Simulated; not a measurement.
# Simulated STM of Cu(100)-p(2x2)-N, hollow site, part 3 of 3

What would an STM show on Cu(100)-p(2x2)-N, hollow site at several biases?

Plane-wave DFT, PBE-D3(BJ), built-in PAW (the session's first sound run).

So far, work function, upper face (eV): step 2 (relaxing the slab) 4.95; step 3 (band densities for the images) 4.92.

### Step 4. Another functional: hamiltonian.xc = "r2scan"

This step: plane-wave DFT, r2SCAN, built-in PAW; Tersoff-Hamann images, but for the change named below.

The geometry is kept and the functional is r2SCAN; other changes against the main runs: but for the change named below files, cutoff 420 → 500 and no dispersion term, which doesn't act on the electrons.

The input, input.yaml:

```yaml
crystal:
  lattice:
    - [5.1053109602, 0.0, 0.0]
    - [0.0, 5.1053109602, 0.0]
    - [0.0, 0.0, 23.4287608199]
  atoms:
    - { symbol: Cu, position: [0.25, 0.25, 0.3628019452] }
    - { symbol: Cu, position: [0.25, 0.75, 0.3628019452] }
    - { symbol: Cu, position: [0.75, 0.25, 0.3628019452] }
    - { symbol: Cu, position: [0.75, 0.75, 0.3628019452] }
    - { symbol: Cu, position: [0.0, 0.0, 0.4398440054] }
    - { symbol: Cu, position: [0.0, 0.5, 0.4398440054] }
    - { symbol: Cu, position: [0.5, 0.0, 0.4398440054] }
    - { symbol: Cu, position: [0.5, 0.5, 0.4398440054] }
    - { symbol: Cu, position: [0.25, 0.25, 0.5150771455] }
    - { symbol: Cu, position: [0.25, 0.75, 0.5150963073] }
    - { symbol: Cu, position: [0.75, 0.25, 0.5150963073] }
    - { symbol: Cu, position: [0.75, 0.75, 0.5176437209] }
    - { symbol: Cu, position: [-0.0056456418, -0.0056456418, 0.5929807111] }
    - { symbol: Cu, position: [-0.0056456418, 0.5056456418, 0.5929807111] }
    - { symbol: Cu, position: [0.5056456418, -0.0056456418, 0.5929807111] }
    - { symbol: Cu, position: [0.5056456418, 0.5056456418, 0.5929807111] }
    - { symbol: "N", position: [0.25, 0.25, 0.6131338794] }
kpoints:
  mp_grid: { grid: [12, 12, 1] }
hamiltonian:
  xc: r2scan
scf:
  occupations: { method: fermi_dirac, width: 0.05 }
  convergence: { dr2_threshold: 1.0e-09 }
  n_extra_bands: 33
efield:
  axis: 3
  dipole_correction: true
  ramp_position: 0.97
  ramp_width: 0.06
output:
  band_densities: [{ e_range: [-0.5, 0] }, { e_range: [0, 0.5] }]
  write_potential: true
  write_density: true
  volumetric_format: npy
```

Run with:

```console
$ dft run input.yaml --threads 4 --pin off --max-ram 12288MiB --backend cpu --events-out ev --progress --plain --runs-dir out
```

Numbers of over 12 decimals in the logs are rounded to 6 here.

What it wrote:

```text
[...]
Crystal: 17 atoms, lattice volume = 610.652 Å³
Basis set: ecut = 500 eV, 15537 PW (Γ), exchange–correlation on 160×160×720 points (64 copies of the dense FFT grid, shifted against one another)
Bands: 188, of which v1, the nominal top of the filled ones, is band 155 counted from 1 (154 counted from 0)
Symmetry: 8 space group operations
[...]
k-points: 28 of 144
[...]
SCF iter   1: F=—  HF=-106478.926433 eV  |F-HF|=—  |Δ(HF+E_count)|=         —  Δρ=2.37e-2  dr2=2.05e0  dr2_τ=6.94e-2  ethr=1.77e-3  p=-0.038 e·Å  D=-1.12e-2 V/Å  ΔV_dip=0.26 eV  dr2_dipole=5.88e-2  V_vac-E_F(+/−)=5.07/4.80 eV  ⟨swp⟩=7.8  Hψ=22249  notcnv=0  defer=430
[...]
SCF iter  19: F=-106478.650389 eV  HF=-106478.650389 eV  |F-HF|=1.02e-9  |Δ(HF+E_count)|=  7.28e-10  Δρ=1.34e-7  dr2=1.12e-10  dr2_τ=3.40e-13  ethr=1.00e-12  p=-0.071 e·Å  D=-2.11e-2 V/Å  ΔV_dip=0.49 eV  dr2_dipole=3.58e-13  V_vac-E_F(+/−)=4.97/4.48 eV  ⟨swp⟩=5.1  Hψ=13430  notcnv=0
SCF 1 converged in 19 iterations: F = -106478.650389 eV  dr2 = 1.12e-10
[...]
SCF converged after 19 iterations
an eigenvalue changed by more than its tolerance at an iteration that met the thresholds in force, so the SCF went on 2 times, its first undamped step at iteration 16: the last check found none over its tolerance
Free energy (F): -106478.650389 eV
[...]
Internal energy: -106478.617235 eV  (E = F + TS)
E sigma→0 (E₀):  -106478.633812 eV
Entropy (-TS):   -0.033154 eV (-1.950 meV/atom)
Fermi energy:    2.054762 eV
Dipole field:    D = -0.021124 V/Å  (p = -0.071287 e·Å, saw-weighted, corrected)
Work function:   Φ+ = 4.9742 eV   Φ− = 4.4793 eV
[...]
--- Band table (eV; the first three rows and the last of 28) ---
  k-point 0: bands = [... 151 lower, 1.6814, 1.7350, 1.7350, 1.7701, 1.8915, 2.0014, 2.0014, 2.3422, ... 29 higher]
  k-point 1: bands = [... 151 lower, 1.2448, 1.6139, 1.7980, 1.8137, 2.0680, 2.1353, 2.4063, 2.5661, ... 29 higher]
  k-point 2: bands = [... 151 lower, 1.2056, 1.4005, 1.9285, 1.9791, 2.2930, 2.4199, 2.5963, 3.3109, ... 29 higher]
  k-point 27: bands = [... 151 lower, 0.7769, 1.1293, 1.7903, 1.7903, 2.2045, 2.2837, 3.7575, 3.7575, ... 29 higher]
--- Band densities, each state counted as filled ---
  window                                       electrons  max residual (eV)  cut levels
  e_range: [-0.5, 0]                            2.819444             2.0e-6           0
  e_range: [0, 0.5]                             2.319444             4.9e-6           0
```

Wall time 3.6 min (4 threads of Intel Xeon Platinum 8559C (Emerald Rapids), shared host); peak memory 6.4 GiB; 14 min of CPU time.

Numbers from this step:

- energy at zero smearing: -106478.6338 eV
- work function, upper face: 4.974 eV
- work function, lower face: 4.479 eV
- dipole along the normal: -0.07129 e·Å
- decay constant at -0.5 V: 1.290 Å⁻¹
- decay constant at +0.5 V: 1.266 Å⁻¹
- step between the vacuum levels: 0.4949 eV

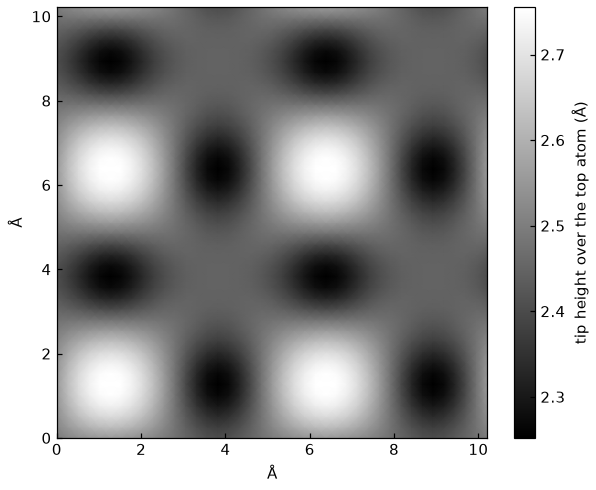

Tip height over the top atom over a1 and a2. Constant current at the density 7.218e-05 e/Å^3, sample bias -0.5 V. The cell is repeated, with its origin at the lower left corner.

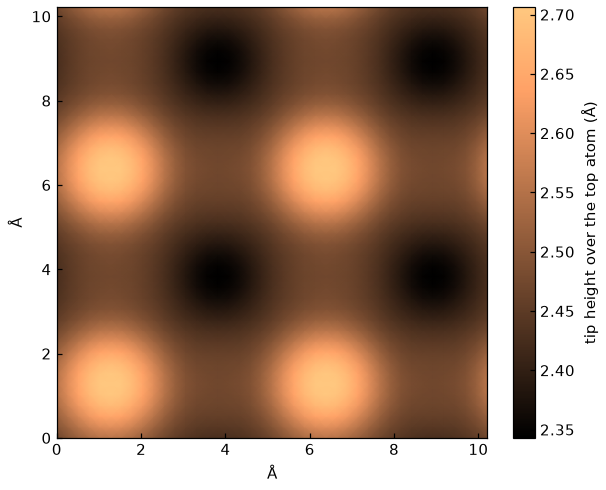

Tip height over the top atom over a1 and a2. Constant current at the density 6.173e-05 e/Å^3, sample bias +0.5 V. The cell is repeated, with its origin at the lower left corner.

The work function comes to 4.97 eV, +0.05 eV from the first level.

### Step 5. Another functional: hamiltonian.xc = "rpbe"

This step: plane-wave DFT, RPBE, built-in PAW; Tersoff-Hamann images, but for the change named below.

The geometry is kept and the functional is RPBE; other changes against the main runs: but for the change named below files and no dispersion term, which doesn't act on the electrons.

Changes to input.yaml since step 4:

```diff
@@ -26,3 +26,3 @@
 hamiltonian:
-  xc: r2scan
+  xc: rpbe
 scf:
```

What it wrote:

```text
[...]
Crystal: 17 atoms, lattice volume = 610.652 Å³
Basis set: ecut = 420 eV, 11887 PW (Γ)
Bands: 188, of which v1, the nominal top of the filled ones, is band 155 counted from 1 (154 counted from 0)
Symmetry: 8 space group operations
[...]
k-points: 28 of 144
[...]
SCF iter   1: F=—  HF=-106466.503676 eV  |F-HF|=—  |Δ(HF+E_count)|=         —  Δρ=6.10e-3  dr2=2.14e-1  ethr=1.77e-3  p=-0.038 e·Å  D=-1.12e-2 V/Å  ΔV_dip=0.26 eV  dr2_dipole=1.66e-2  V_vac-E_F(+/−)=4.61/4.34 eV  ⟨swp⟩=7.5  Hψ=21940  notcnv=0  defer=401
[...]
SCF iter  13: F=-106466.500184 eV  HF=-106466.500184 eV  |F-HF|=8.44e-10  |Δ(HF+E_count)|=   8.22e-9  Δρ=2.84e-7  dr2=4.87e-10  ethr=1.00e-12  p=-0.063 e·Å  D=-1.88e-2 V/Å  ΔV_dip=0.44 eV  dr2_dipole=4.13e-11  V_vac-E_F(+/−)=4.74/4.31 eV  ⟨swp⟩=16.6  Hψ=28828  notcnv=0
SCF 1 converged in 13 iterations: F = -106466.500184 eV  dr2 = 4.87e-10
[...]
SCF converged after 13 iterations
Free energy (F): -106466.500184 eV
[...]
Internal energy: -106466.464883 eV  (E = F + TS)
E sigma→0 (E₀):  -106466.482533 eV
Entropy (-TS):   -0.035301 eV (-2.077 meV/atom)
Fermi energy:    2.307589 eV
Dipole field:    D = -0.018763 V/Å  (p = -0.063318 e·Å, saw-weighted, corrected)
Work function:   Φ+ = 4.7449 eV   Φ− = 4.3053 eV
[...]
--- Band table (eV; the first three rows and the last of 28) ---
  k-point 0: bands = [... 151 lower, 1.9399, 1.9927, 1.9927, 2.0405, 2.1352, 2.2717, 2.2717, 2.5534, ... 29 higher]
  k-point 1: bands = [... 151 lower, 1.5398, 1.8768, 2.0664, 2.0699, 2.3360, 2.3677, 2.6179, 2.8014, ... 29 higher]
  k-point 2: bands = [... 151 lower, 1.5121, 1.6718, 2.1914, 2.2328, 2.5518, 2.6426, 2.8027, 3.5115, ... 29 higher]
  k-point 27: bands = [... 151 lower, 1.0952, 1.4407, 2.0623, 2.0623, 2.4574, 2.5266, 3.9372, 3.9372, ... 29 higher]
--- Band densities, each state counted as filled ---
  window                                       electrons  max residual (eV)  cut levels
  e_range: [-0.5, 0]                            3.152778             2.3e-6           0
  e_range: [0, 0.5]                             2.541667             9.0e-6           0
```

It took 87 s on 4 threads; peak memory 4.5 GiB; 5.6 min of CPU time.

This step gave:

```
energy at zero smearing        : -106466.4825 eV
work function, upper face      : 4.745 eV
work function, lower face      : 4.305 eV
dipole along the normal        : -0.06332 e·Å
decay constant at -0.5 V       : 1.234 Å⁻¹
decay constant at +0.5 V       : 1.219 Å⁻¹
step between the vacuum levels : 0.4396 eV
```

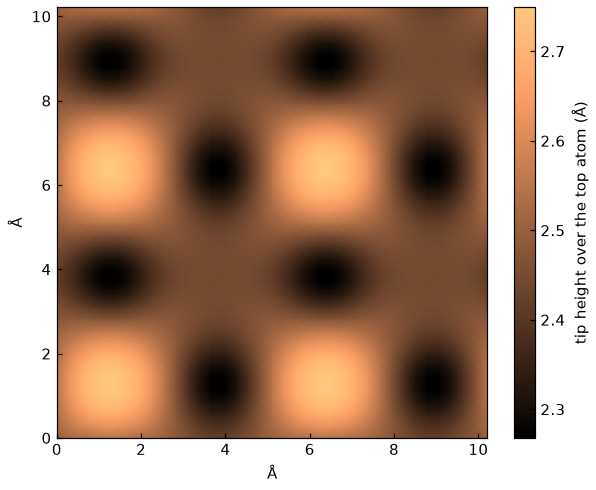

Tip height over the top atom over a1 and a2. Constant current at the density 9.775e-05 e/Å^3, sample bias -0.5 V. The cell is repeated, with its origin at the lower left corner.

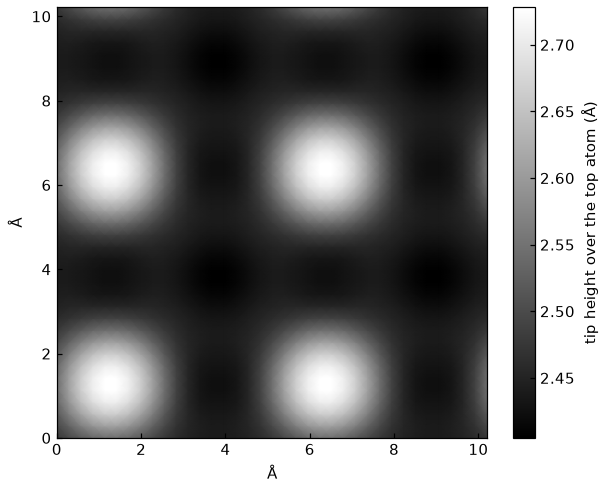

Tip height over the top atom over a1 and a2. Constant current at the density 7.138e-05 e/Å^3, sample bias +0.5 V. The cell is repeated, with its origin at the lower left corner.

The work function comes to 4.74 eV, -0.18 eV from the first level.

### Step 6. A changed input

This step: plane-wave DFT, PBE-D3(BJ), built-in PAW; Tersoff-Hamann images.

A run with a changed input: it repeats the earlier run that gave the images with kpoints.mp_grid.grid from [12, 12, 1] to [3, 3, 1]; its output block differs too.

Changes to input.yaml since step 5:

```diff
@@ -24,5 +24,6 @@
 kpoints:
-  mp_grid: { grid: [12, 12, 1] }
+  mp_grid: { grid: [3, 3, 1] }
 hamiltonian:
-  xc: rpbe
+  xc: pbe
+  dispersion: d3bj
 scf:
```

What it wrote:

```text
[...]
Crystal: 17 atoms, lattice volume = 610.652 Å³
Basis set: ecut = 420 eV, 11887 PW (Γ)
Bands: 188, of which v1, the nominal top of the filled ones, is band 155 counted from 1 (154 counted from 0)
Symmetry: 8 space group operations
[...]
k-points: 3 of 9
[...]
SCF iter   1: F=—  HF=-106387.954533 eV  |F-HF|=—  |Δ(HF+E_count)|=         —  Δρ=4.04e-3  dr2=4.75e-1  ethr=1.77e-3  p=-0.038 e·Å  D=-1.12e-2 V/Å  ΔV_dip=0.26 eV  dr2_dipole=8.93e-2  V_vac-E_F(+/−)=4.69/4.43 eV  ⟨swp⟩=7.7  Hψ=2352  notcnv=0  defer=43
[...]
SCF iter  14: F=-106387.944770 eV  HF=-106387.944769 eV  |F-HF|=2.21e-8  |Δ(HF+E_count)|=   5.24e-8  Δρ=4.17e-7  dr2=7.59e-10  ethr=1.00e-12  p=-0.069 e·Å  D=-2.05e-2 V/Å  ΔV_dip=0.48 eV  dr2_dipole=2.72e-11  V_vac-E_F(+/−)=4.93/4.46 eV  ⟨swp⟩=17.7  Hψ=2830  notcnv=0
SCF 1 converged in 14 iterations: F = -106387.944770 eV  dr2 = 7.59e-10
[...]
SCF converged after 14 iterations
Free energy (F): -106387.944770 eV
[...]
Internal energy: -106387.900800 eV  (E = F + TS)
E sigma→0 (E₀):  -106387.922785 eV
Entropy (-TS):   -0.043970 eV (-2.586 meV/atom)
Fermi energy:    2.146730 eV
Dipole field:    D = -0.020447 V/Å  (p = -0.069003 e·Å, saw-weighted, corrected)
Work function:   Φ+ = 4.9343 eV   Φ− = 4.4553 eV
[...]
--- Band table (eV) ---
  k-point 0: bands = [... 151 lower, 1.7345, 1.8142, 1.8305, 1.8305, 1.9949, 2.0604, 2.0604, 2.3666, ... 29 higher]
  k-point 1: bands = [... 151 lower, 1.5312, 1.5409, 2.3130, 2.4211, 2.4525, 3.0769, 3.1174, 3.7023, ... 29 higher]
  k-point 2: bands = [... 151 lower, 0.9780, 1.4140, 1.7032, 1.9014, 2.2237, 2.9395, 3.6453, 3.7327, ... 29 higher]
--- Band densities, each state counted as filled ---
  window                                       electrons  max residual (eV)  cut levels
  e_range: [-0.5, 0]                            3.333333             2.1e-6           0
  e_range: [0, 0.5]                             3.777778             7.5e-5           0
```

Run time: 9.4 s. Hardware: 4 threads; peak memory 1.7 GiB.

```tsv
quantity	this run	earlier run	difference
work function, upper face (eV)	4.934	4.923	0.011
work function, lower face (eV)	4.455	4.483	-0.027
dipole along the normal (e·Å)	-0.06900	-0.06347	-0.0055
decay constant at -0.5 V (Å⁻¹)	1.445	1.259	0.19
corrugation at -0.5 V, setpoint from 2.5 Å (Å)	0.5693	0.5037	0.066
decay constant at +0.5 V (Å⁻¹)	1.229	1.245	-0.016
corrugation at +0.5 V, setpoint from 2.5 Å (Å)	0.2980	0.3113	-0.013
```

What moves beyond 0.01 in its unit (for the dipole 0.5 % and 5e-5 e·Å, for corrugations under 0.1 Å a tenth of their size): decay constant at -0.5 V (+0.186 Å⁻¹), dipole along the normal (-0.00553 e·Å), corrugation at -0.5 V, setpoint from 2.5 Å (+0.0655 Å), work function, lower face (-0.0273 eV) and decay constant at +0.5 V (-0.0161 Å⁻¹), among others.

The change shows in the results, which are not taken further.

### Step 7. The same run with other settings

Another changed input: it repeats the earlier run that gave the images with scf.occupations.method from fermi_dirac to gaussian and scf.occupations.width from 0.05 to 0.2; its output block differs too.

Changes to input.yaml since step 6:

```diff
@@ -24,3 +24,3 @@
 kpoints:
-  mp_grid: { grid: [3, 3, 1] }
+  mp_grid: { grid: [12, 12, 1] }
 hamiltonian:
@@ -29,3 +29,3 @@
 scf:
-  occupations: { method: fermi_dirac, width: 0.05 }
+  occupations: { method: gaussian, width: 0.2 }
   convergence: { dr2_threshold: 1.0e-09 }
```

What it wrote:

```text
[...]
Crystal: 17 atoms, lattice volume = 610.652 Å³
Basis set: ecut = 420 eV, 11887 PW (Γ)
Bands: 188, of which v1, the nominal top of the filled ones, is band 155 counted from 1 (154 counted from 0)
Symmetry: 8 space group operations
[...]
k-points: 28 of 144
[...]
SCF iter   1: F=—  HF=-106388.216187 eV  |F-HF|=—  |Δ(HF+E_count)|=         —  Δρ=2.93e-3  dr2=1.36e-1  ethr=1.77e-3  p=-0.038 e·Å  D=-1.12e-2 V/Å  ΔV_dip=0.26 eV  dr2_dipole=8.53e-3  V_vac-E_F(+/−)=4.73/4.46 eV  ⟨swp⟩=8.6  Hψ=23700  notcnv=0  defer=100
[...]
SCF iter  13: F=-106388.229047 eV  HF=-106388.229047 eV  |F-HF|=3.20e-9  |Δ(HF+E_count)|=   4.44e-9  Δρ=3.60e-7  dr2=5.14e-10  ethr=1.00e-12  p=-0.064 e·Å  D=-1.88e-2 V/Å  ΔV_dip=0.44 eV  dr2_dipole=7.36e-12  V_vac-E_F(+/−)=4.93/4.49 eV  ⟨swp⟩=16.6  Hψ=23129  notcnv=0
SCF 1 converged in 13 iterations: F = -106388.229047 eV  dr2 = 5.14e-10
[...]
SCF converged after 13 iterations
Free energy (F): -106388.229047 eV
[...]
Internal energy: -106388.138691 eV  (E = F + TS)
E sigma→0 (E₀):  -106388.183869 eV
Entropy (-TS):   -0.090356 eV (-5.315 meV/atom)
Fermi energy:    2.130516 eV
Dipole field:    D = -0.018840 V/Å  (p = -0.063578 e·Å, saw-weighted, corrected)
Work function:   Φ+ = 4.9317 eV   Φ− = 4.4903 eV
[...]
--- Band table (eV; the first three rows and the last of 28) ---
  k-point 0: bands = [... 151 lower, 1.7707, 1.8227, 1.8227, 1.8686, 1.9634, 2.1023, 2.1023, 2.3815, ... 29 higher]
  k-point 1: bands = [... 151 lower, 1.3677, 1.7070, 1.8946, 1.8991, 2.1673, 2.1997, 2.4462, 2.6296, ... 29 higher]
  k-point 2: bands = [... 151 lower, 1.3415, 1.5000, 2.0190, 2.0603, 2.3842, 2.4739, 2.6312, 3.3400, ... 29 higher]
  k-point 27: bands = [... 151 lower, 0.9212, 1.2734, 1.8866, 1.8866, 2.2865, 2.3488, 3.7624, 3.7624, ... 29 higher]
--- Band densities, each state counted as filled ---
  window                                       electrons  max residual (eV)  cut levels
  e_range: [-0.5, 0]                            3.152778             3.6e-6           0
  e_range: [0, 0.5]                             2.597222             3.0e-5           0
```

Wall time 90 s (4 threads); peak memory 4.5 GiB; 5.8 min of CPU time.

```tsv
quantity	this run	earlier run	difference
work function, upper face (eV)	4.932	4.923	0.0085
work function, lower face (eV)	4.490	4.483	0.0078
dipole along the normal (e·Å)	-0.06358	-0.06347	-1.1e-4
decay constant at -0.5 V (Å⁻¹)	1.260	1.259	0.0014
corrugation at -0.5 V, setpoint from 2.5 Å (Å)	0.5368	0.5037	0.033
decay constant at +0.5 V (Å⁻¹)	1.244	1.245	-0.0011
corrugation at +0.5 V, setpoint from 2.5 Å (Å)	0.3524	0.3113	0.041
```

What moves beyond 0.01 in its unit (for the dipole 0.5 % and 5e-5 e·Å, for corrugations under 0.1 Å a tenth of their size): corrugation at +0.5 V, setpoint from 2.5 Å (+0.0411 Å) and corrugation at -0.5 V, setpoint from 2.5 Å (+0.0331 Å).

The change shows in the results, which are not taken further.

### Step 8. Results

```json
{
  "work function": "4.92 eV",
  "filled states, sample bias -0.1 V, setpoint the mean density at 2.5 Å": "corrugation 0.51 Å, highest over N",
  "filled states, sample bias -0.1 V, setpoint the mean density at 4 Å": "corrugation 0.38 Å, highest over N",
  "filled states, sample bias -0.5 V, setpoint the mean density at 2.5 Å": "corrugation 0.50 Å, highest over N",
  "filled states, sample bias -0.5 V, setpoint the mean density at 4 Å": "corrugation 0.21 Å, highest over N",
  "filled states, sample bias -1 V, setpoint the mean density at 2.5 Å": "corrugation 0.48 Å, highest over N",
  "filled states, sample bias -1 V, setpoint the mean density at 4 Å": "corrugation 0.18 Å, highest over N",
  "empty states, sample bias +0.1 V, setpoint the mean density at 2.5 Å": "corrugation 0.37 Å, highest over N",
  "empty states, sample bias +0.1 V, setpoint the mean density at 4 Å": "corrugation 0.20 Å, highest over N",
  "empty states, sample bias +0.5 V, setpoint the mean density at 2.5 Å": "corrugation 0.31 Å, highest over N",
  "empty states, sample bias +0.5 V, setpoint the mean density at 4 Å": "corrugation 0.24 Å, highest over N",
  "empty states, sample bias +1 V, setpoint the mean density at 2.5 Å": "corrugation 0.19 Å, highest over N",
  "empty states, sample bias +1 V, setpoint the mean density at 4 Å": "corrugation 0.17 Å, highest over Cu"
}
```

What this shows: The bright spots lie over N in the filled states and over N or, by bias and height, over Cu in the empty states, with corrugations from 0.17 to 0.51 Å. Between 3 and 5 Å the density falls as exp(−2κz) with κ from 1.19 to 1.27 Å⁻¹, so the current drops by a factor of 11 to 13 per ångström. Windows of 0.1 eV or less hold few states of the mesh, so their images are sensitive to sampling. The Tersoff-Hamann model takes an s-wave tip and leaves out forces between tip and sample. Images nearer than 3 Å are at the edge of what it can describe. The in-plane cell was held at the value typed in, not relaxed.

[Logs are printed without paths, hosts, clocks, repeated set-up lines and the standing remarks that a program may print on its own settings, such as how far it seeks lower states.]

[Hosts, paths, dates, database ids (printed as entryN), source tags and the programs' standing remarks are cut or masked in the printed files.]
